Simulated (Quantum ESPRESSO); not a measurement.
# Magnetic state of Fe2Ge from several starts

Wanted: the moments of Fe2Ge and the energy of each order that was tried.

Method: PBEsol; plane waves with GBRV 1.5 PBEsol potentials, no spin-orbit coupling, in Quantum ESPRESSO 7.5.

### 1. The starting structure

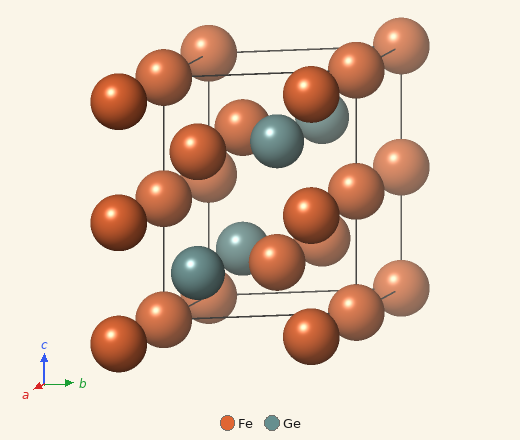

Start, viewed slightly off an axis; iron orange, germanium teal. 2×1×1 cells are drawn. Some periodic images of atoms are drawn too.

The cell comes from Materials Project 2023-11-01, a database of computed structures, and need not be the stable phase.

### 2. Run 1, typed as ferro ++++

The signs are those of the starting moments on the seeded atoms, the atoms that are given a moment.

pw.in

```
&CONTROL
  calculation = 'scf'
  prefix = 'pwscf'
  outdir = './tmp'
  pseudo_dir = './pseudo'
  disk_io = 'nowf'
/
&SYSTEM
  ibrav = 0
  celldm(1) = 8
  nat = 6
  ntyp = 2
  ecutwfc = 40
  ecutrho = 280
  nbnd = 64
  occupations = 'smearing'
  smearing = 'fd'
  degauss = 0.00734986
  nspin = 2
  starting_magnetization(1) = 0.175
  starting_magnetization(2) = 0
/
&ELECTRONS
  conv_thr = 1.2d-08
  electron_maxstep = 150
  mixing_beta = 0.3
/
ATOMIC_SPECIES
Fe     55.8450 fe_pbesol_v1.5.uspp.F.UPF
Ge     72.6300 ge_pbesol_v1.4.uspp.F.UPF
CELL_PARAMETERS alat
   0.9762486115350    0.0000000000000    0.0000000000000
  -0.4881243057675    0.8454560980131    0.0000000000000
   0.0000000000000    0.0000000000000    1.1831461882714
ATOMIC_POSITIONS crystal
Fe      0.0000000000    0.0000000000    0.0000000000
Fe      0.0000000000    0.0000000000    0.5000000000
Fe      0.6666666700    0.3333333300    0.7500000000
Fe      0.3333333300    0.6666666700    0.2500000000
Ge      0.6666666700    0.3333333300    0.2500000000
Ge      0.3333333300    0.6666666700    0.7500000000
K_POINTS automatic
10 10 8 0 0 0
```

Run with:

```sh
OMP_NUM_THREADS=1 mpirun -n 4 pw.x -nk 4 -in pw.in > pw.out
```

The program printed:

```text
Program PWSCF v.7.5 starts

     Message from routine setup:
     using ibrav=0 with symmetry is DISCOURAGED, use correct ibrav instead

     K-points division:     npool     =       4
     Subspace diagonalization in iterative solution of the eigenvalue problem:

     G-vector sticks info
     --------------------
     sticks:   dense  smooth     PW     G-vecs:    dense   smooth      PW
     Sum        1165     673    199                39567    17127    2811

     Using Slab Decomposition

     bravais-lattice index     =            0
     lattice parameter (alat)  =       8.0000  a.u.
     unit-cell volume          =     499.9883 (a.u.)^3
     number of atoms/cell      =            6
     number of atomic types    =            2
     number of electrons       =        92.00
     number of Kohn-Sham states=           64
     kinetic-energy cutoff     =      40.0000  Ry
     charge density cutoff     =     280.0000  Ry
     scf convergence threshold =      1.2E-08
     mixing beta               =       0.3000
     number of iterations used =            8  plain     mixing
     Exchange-correlation= SLA  PW   PSX  PSC
                           (   1   4  10   8   0   0   0)

     celldm(1)=   8.000000  celldm(2)=   0.000000  celldm(3)=   0.000000
     celldm(4)=   0.000000  celldm(5)=   0.000000  celldm(6)=   0.000000

     crystal axes: (cart. coord. in units of alat)
               a(1) = (   0.976249   0.000000   0.000000 )
               a(2) = (  -0.488124   0.845456   0.000000 )
               a(3) = (   0.000000   0.000000   1.183146 )

     reciprocal axes: (cart. coord. in units 2 pi/alat)
               b(1) = (  1.024329  0.591397 -0.000000 )
               b(2) = (  0.000000  1.182794  0.000000 )
               b(3) = (  0.000000 -0.000000  0.845204 )

     PseudoPot. # 1 for Fe read from file:
     fe_pbesol_v1.5.uspp.F.UPF
     Pseudo is Ultrasoft + core correction, Zval = 16.0
     Generated by new atomic code, or converted to UPF format
     Using radial grid of  861 points,  6 beta functions with:
                l(1) =   0
                l(2) =   0
                l(3) =   1
                l(4) =   1
                l(5) =   2
                l(6) =   2
     Q(r) pseudized with  8 coefficients,  rinner =    1.000   1.000   1.000
                                                       1.000   1.000

     PseudoPot. # 2 for Ge read from file:
     ge_pbesol_v1.4.uspp.F.UPF
     Pseudo is Ultrasoft + core correction, Zval = 14.0
     Generated by new atomic code, or converted to UPF format
     Using radial grid of  873 points,  6 beta functions with:
                l(1) =   0
                l(2) =   0
                l(3) =   1
                l(4) =   1
                l(5) =   2
                l(6) =   2
     Q(r) pseudized with  8 coefficients,  rinner =    1.400   1.400   1.400
                                                       1.400   1.400

     atomic species   valence    mass     pseudopotential
     Fe               16.00    55.84500     Fe( 1.00)
     Ge               14.00    72.63000     Ge( 1.00)

     Starting magnetic structure
     atomic species   magnetization
     Fe              0.175
     Ge              0.000

     24 Sym. Ops., with inversion, found (12 have fractional translation)

   Cartesian axes

     site n.     atom                  positions (alat units)
         1        Fe     tau(   1) = (   0.0000000   0.0000000   0.0000000  )
         2        Fe     tau(   2) = (   0.0000000   0.0000000   0.5915731  )
         3        Fe     tau(   3) = (   0.4881243   0.2818187   0.8873596  )
         4        Fe     tau(   4) = (  -0.0000000   0.5636374   0.2957865  )
         5        Ge     tau(   5) = (   0.4881243   0.2818187   0.2957865  )
         6        Ge     tau(   6) = (  -0.0000000   0.5636374   0.8873596  )

     number of k points=    70  Fermi-Dirac smearing, width (Ry)=  0.0073
                       cart. coord. in units 2pi/alat
        k(    1) = (   0.0000000   0.0000000   0.0000000), wk =   0.0012500
        k(    2) = (   0.0000000   0.0000000   0.1056505), wk =   0.0025000
        k(    3) = (   0.0000000   0.0000000   0.2113010), wk =   0.0025000
        k(    4) = (   0.0000000   0.0000000   0.3169515), wk =   0.0025000
        k(    5) = (   0.0000000   0.0000000  -0.4226020), wk =   0.0012500
        [... 65 further k-points ...]

     Dense  grid:    39567 G-vectors     FFT dimensions: (  45,  45,  54)

     Smooth grid:    17127 G-vectors     FFT dimensions: (  32,  32,  40)

     Check: negative core charge=   -0.000043
     Generating pointlists ...
     new r_m :   0.2325 (alat units)  1.8600 (a.u.) for type    1
     new r_m :   0.2325 (alat units)  1.8600 (a.u.) for type    2

     Initial potential from superposition of free atoms

     starting charge      87.9984, renormalised to      92.0000
     Starting wfcs are   70 randomized atomic wfcs

     Self-consistent Calculation

     iteration #  1     ecut=    40.00 Ry     beta= 0.30
     Davidson diagonalization with overlap
     ethr =  1.00E-02,  avg # of iterations =  4.0

     total energy              =   -1426.88016467 Ry
     estimated scf accuracy    <       3.54373324 Ry

     total magnetization       =     8.60 Bohr mag/cell
     absolute magnetization    =     8.99 Bohr mag/cell

     iteration #  2     ecut=    40.00 Ry     beta= 0.30
     Davidson diagonalization with overlap
     ethr =  3.85E-03,  avg # of iterations =  2.0

     total energy              =   -1426.70690478 Ry
     estimated scf accuracy    <       2.51657178 Ry

     total magnetization       =     7.82 Bohr mag/cell
     absolute magnetization    =     8.42 Bohr mag/cell

     iteration #  3     ecut=    40.00 Ry     beta= 0.30
     Davidson diagonalization with overlap
     ethr =  2.74E-03,  avg # of iterations =  1.6

     total energy              =   -1426.53256768 Ry
     estimated scf accuracy    <      15.36299277 Ry

     total magnetization       =     6.16 Bohr mag/cell
     absolute magnetization    =     6.66 Bohr mag/cell

     [... further iterations left out ...]

     iteration # 13     ecut=    40.00 Ry     beta= 0.30
     Davidson diagonalization with overlap
     ethr =  1.06E-09,  avg # of iterations =  1.9

     total energy              =   -1427.20432052 Ry
     estimated scf accuracy    <       0.00000080 Ry

     total magnetization       =     8.00 Bohr mag/cell
     absolute magnetization    =     8.62 Bohr mag/cell

     iteration # 14     ecut=    40.00 Ry     beta= 0.30
     Davidson diagonalization with overlap
     ethr =  8.75E-10,  avg # of iterations =  1.8

     total energy              =   -1427.20432078 Ry
     estimated scf accuracy    <       0.00000009 Ry

     total magnetization       =     8.00 Bohr mag/cell
     absolute magnetization    =     8.61 Bohr mag/cell

     iteration # 15     ecut=    40.00 Ry     beta= 0.30
     Davidson diagonalization with overlap
     ethr =  9.47E-11,  avg # of iterations =  1.0

     total energy              =   -1427.20432080 Ry
     estimated scf accuracy    <       0.00000006 Ry

     total magnetization       =     8.00 Bohr mag/cell
     absolute magnetization    =     8.61 Bohr mag/cell

     iteration # 16     ecut=    40.00 Ry     beta= 0.30
     Davidson diagonalization with overlap
     ethr =  6.42E-11,  avg # of iterations =  1.7

     Magnetic moment per site  (integrated on atomic sphere of radius R)
     atom   1 (R=0.233)  charge= 14.1665  magn=  2.4315
     atom   2 (R=0.233)  charge= 14.1665  magn=  2.4315
     atom   3 (R=0.233)  charge= 14.3155  magn=  1.6185
     atom   4 (R=0.233)  charge= 14.3155  magn=  1.6185
     atom   5 (R=0.233)  charge= 11.7274  magn= -0.0591
     atom   6 (R=0.233)  charge= 11.7274  magn= -0.0591

     End of self-consistent calculation

     Number of k-points >= 100: set verbosity='high' to print the bands.

     the Fermi energy is    17.2828 ev

!    total energy              =   -1427.20432083 Ry
     estimated scf accuracy    <       0.00000001 Ry
     smearing contrib. (-TS)   =      -0.01411813 Ry
     internal energy E=F+TS    =   -1427.19020270 Ry

     The total energy is F=E-TS. E is the sum of the following terms:
     one-electron contribution =    -665.36876136 Ry
     hartree contribution      =     403.05513273 Ry
     xc contribution           =    -231.40283643 Ry
     ewald contribution        =    -933.47373764 Ry

     total magnetization       =     8.00 Bohr mag/cell
     absolute magnetization    =     8.61 Bohr mag/cell

     convergence has been achieved in  16 iterations

=------------------------------------------------------------------------------=
   JOB DONE.
=------------------------------------------------------------------------------=
```

Wall time 3.7 min (4 MPI ranks of Intel Xeon at 2.50GHz (Skylake/Cascade Lake), shared host); peak memory 0.73 GiB; 15 min of CPU time.

Spin moment in the atom's sphere by atom:

```csv
atom,spin moment in the atom's sphere (μB)
Fe1,2.43
Fe2,2.43
Fe3,1.62
Fe4,1.62
Ge5,-0.06
Ge6,-0.06
```

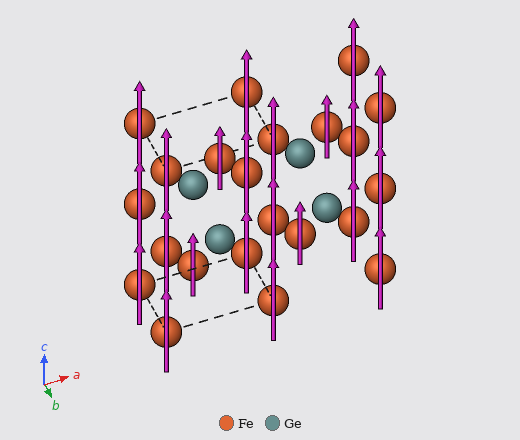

Spin moment in the atom's sphere as arrows, the longest 2.43 μB. Up and down stand for the sign. Arrows give size and sign along the axis of quantisation, drawn up and down the page. 2×1×1 cells are drawn. Some periodic images of atoms are drawn too.

Read from the output:

```
smearing term TS : 0.1921 eV
net moment       : 7.999 μB
integrated |m|   : 8.614 μB
final state      : ferromagnetic
```

### 3. Run 2 (antiferro ++−−)

pw.in

```
&CONTROL
  calculation = 'scf'
  prefix = 'pwscf'
  outdir = './tmp'
  pseudo_dir = './pseudo'
  disk_io = 'nowf'
/
&SYSTEM
  ibrav = 0
  celldm(1) = 8
  nat = 6
  ntyp = 3
  ecutwfc = 40
  ecutrho = 280
  nbnd = 58
  occupations = 'smearing'
  smearing = 'fd'
  degauss = 0.00734986
  nspin = 2
  starting_magnetization(1) = 0.175
  starting_magnetization(2) = -0.175
  starting_magnetization(3) = 0
/
&ELECTRONS
  conv_thr = 1.2d-08
  electron_maxstep = 150
  mixing_beta = 0.3
/
ATOMIC_SPECIES
Fe1    55.8450 fe_pbesol_v1.5.uspp.F.UPF
Fe2    55.8450 fe_pbesol_v1.5.uspp.F.UPF
Ge     72.6300 ge_pbesol_v1.4.uspp.F.UPF
CELL_PARAMETERS alat
   0.9762486115350    0.0000000000000    0.0000000000000
  -0.4881243057675    0.8454560980131    0.0000000000000
   0.0000000000000    0.0000000000000    1.1831461882714
ATOMIC_POSITIONS crystal
Fe1     0.0000000000    0.0000000000    0.0000000000
Fe1     0.0000000000    0.0000000000    0.5000000000
Fe2     0.6666666700    0.3333333300    0.7500000000
Fe2     0.3333333300    0.6666666700    0.2500000000
Ge      0.6666666700    0.3333333300    0.2500000000
Ge      0.3333333300    0.6666666700    0.7500000000
K_POINTS automatic
10 10 8 0 0 0
```

The program printed:

```text
     [... lines left out ...]
Program PWSCF v.7.5 starts
     [... lines left out ...]
     number of atoms/cell      =            6
     [... lines left out ...]
     number of electrons       =        92.00
     number of Kohn-Sham states=           58
     kinetic-energy cutoff     =      40.0000  Ry
     charge density cutoff     =     280.0000  Ry
     scf convergence threshold =      1.2E-08
     [... lines left out ...]
     24 Sym. Ops., with inversion, found (12 have fractional translation)
     [... lines left out ...]
     number of k points=    70  Fermi-Dirac smearing, width (Ry)=  0.0073
     [... lines left out ...]
     iteration #150     ecut=    40.00 Ry     beta= 0.30
     [... lines left out ...]
     estimated scf accuracy    <       0.69803309 Ry
     total magnetization       =     8.43 Bohr mag/cell
     absolute magnetization    =     9.04 Bohr mag/cell
     [... lines left out ...]
     convergence NOT achieved after 150 iterations: stopping
[key lines of the parts left out:]
total energy              =   -1427.15264326 Ry
```

It took 37 min on 4 MPI ranks; peak memory 0.71 GiB.

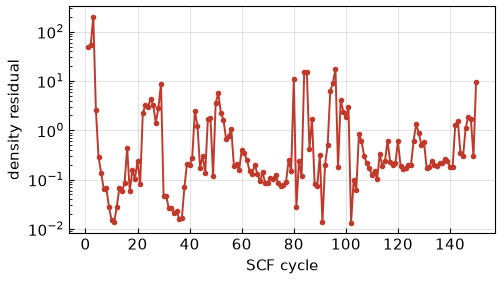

Residual by cycle in this run.

The run stopped without converging, so none of its numbers is a property of the system.

After 150 cycles the residual stands at 9.5, against 0.076 at cycle 76 and a least value of 0.013. The cap of 150 cycles in the input ended the loop.

(Continued in part 2 of 2.)

[Logs and program files are shortened in this print: banners, set-up blocks, solver, clock and traceback lines can be left out without a mark of their own.]

[Logs are printed without paths, hosts, clocks, repeated set-up lines and the standing remarks that a program may print on its own settings, such as how far it seeks lower states.]

[Hosts, paths, dates, database ids (printed as entryN), source tags and the programs' standing remarks are cut or masked in the printed files.]

[Where a cell is said to come from a database of computed structures, the database is the Materials Project.]
